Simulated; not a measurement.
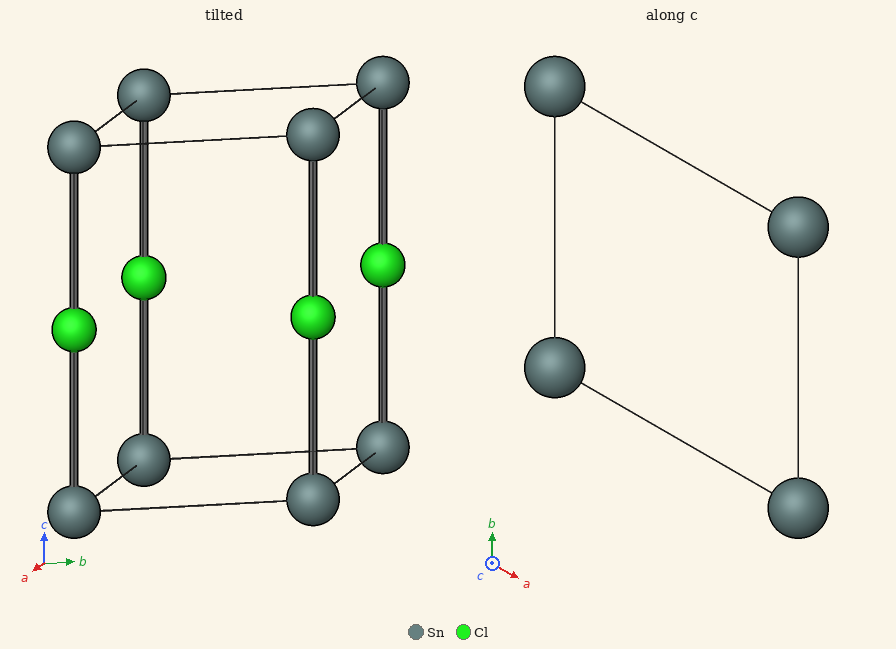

The figure gives a ball-and-stick picture of the atoms, viewed slightly off an axis and along the c axis. Thin lines show the conventional unit cell, with boundary atoms drawn in all their periodic places. Cell: a = 3.49 Å, b = 3.49 Å, c = 5.31 Å, α = 90.00°, β = 90.00°, γ = 120.00°.

The cell started as a random cell made by a generator, so it need not be a real form of the compound. Earlier steps of the study, as a rule a relaxation of our own, may have changed the cell and positions, so they can lie some per cent off the listed ones. It went into a calculation with the program.

State composition, symmetry and coordination.

Its composition is SnCl. The symmetry is that of P6/mmm (No. 191), on a primitive hexagonal lattice. With Z = 1, the cell contains 1 Sn, 1 Cl. Sn is linked to two Cl in a linear arrangement at about 2.7 Å. Cl is coordinated by two Sn in a linear arrangement at about 2.7 Å. The bonds build SnCl chains along [001].

Theory: DFT PBE, scalar-relativistic, plane waves, PAW. Numerical settings: plane-wave cutoff 420 eV, an 18×18×10 sampling of the Brillouin zone, Gaussian smearing of 0.1 eV, no spin polarisation.

What does the calculation say: metal or gapped?

A metal: bands cross the Fermi level.

How are the electrons shared out in a Bader analysis?

Sn +0.62 e; Cl -0.62 e.

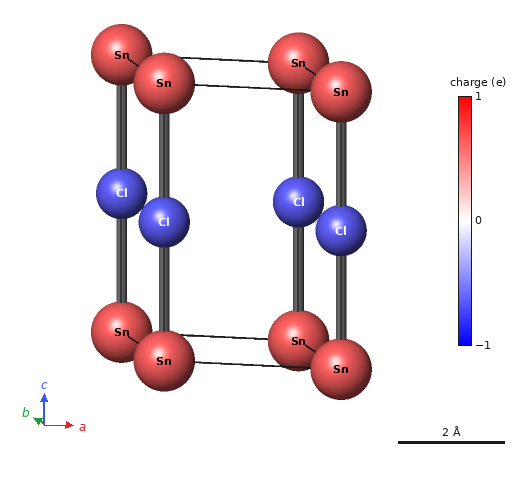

The atoms coloured by those charges. The run's cell of 2 atoms is drawn.

Are forces and stress small enough to call this relaxed?

Yes. All forces vanish to within 0.01 eV/Å. The pressure is 0.0 GPa, close to zero.

The PBE single point behind this (2 atoms in its input) took 38 s of wall time on one thread of Intel Xeon Platinum 8259CL (Skylake/Cascade Lake), with a peak memory of 0.55 GiB. Launch command: `dft run input.yaml --threads 1 --pin off --max-ram 2560MiB --backend cpu --events-out ev --progress --plain --runs-dir out`. The host was shared with other jobs. The program was a development build.
